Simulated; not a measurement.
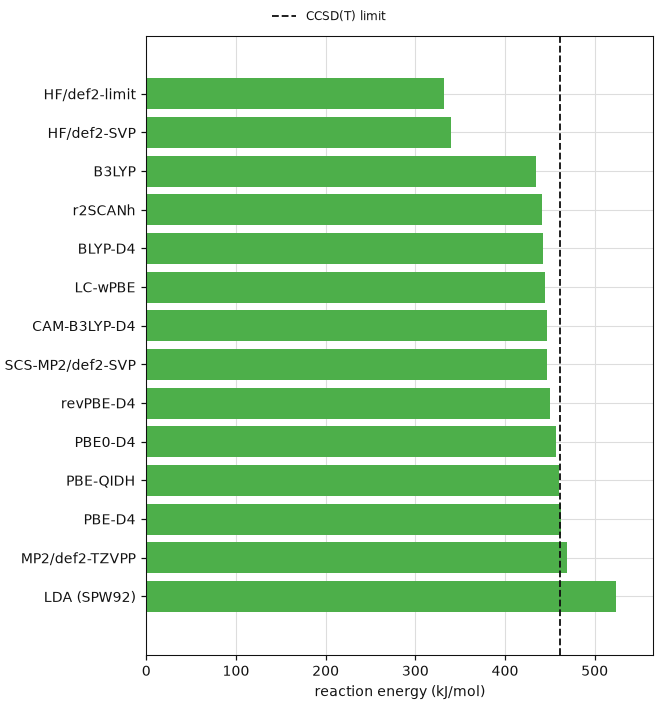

Electronic reaction energy of BH₃S₂ (SBS) → BH₂S ([BH]S) [doublet] + HS ([SH]) [doublet] (SMILES in brackets) at several levels (functionals in def2-TZVPP unless a basis is named), isolated molecules at PBE0-D4 triple-zeta geometries, minima by their frequencies, no zero-point or thermal terms. The line is frozen-core CCSD(T) at the basis limit (MP2 extrapolated from triple and quadruple zeta, plus CCSD(T) less MP2 in a smaller set). PBE-QIDH holds a correlation term that converges slowly with the basis, so part of the distance to the limit is basis error. No dispersion term is added to B3LYP, r2SCANh, LC-wPBE and PBE-QIDH. The distance of HF/def2-SVP, SCS-MP2/def2-SVP and MP2/def2-TZVPP to the limit includes basis error. The limit lies 12.2 kJ/mol from CCSD(T)/def2-TZVPP, so the line itself is uncertain by a part of that.

Question: Which level comes closest to the line (CCSD(T) limit), and which misses most?

Answer: Closest PBE-D4 (462.5 kJ/mol), against 461.5 kJ/mol; farthest HF/def2-limit (331.8 kJ/mol).

Question: What range do the values span, the line included?

Answer: From 331.8 kJ/mol (HF/def2-limit) to 523.4 kJ/mol (LDA (SPW92)).
